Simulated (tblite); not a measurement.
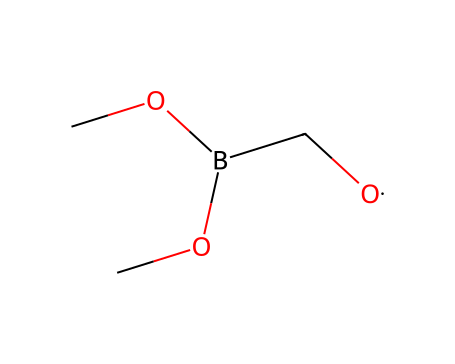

Figure made from data computed with tblite.

Skeletal drawing of a molecule. State: neutral, doublet.

Transcribe the drawing into SMILES.

Answer. COB(C[O])OC

What is the molecular formula?

Answer. C3H8BO3.

The GFN2-xTB harmonic vibrations run behind this (15 atoms in its input) needed 0.37 s (wall time) on one thread of Arm Neoverse V1, with a peak memory of 0.18 GiB. The host was shared with other jobs, which can slow a run.
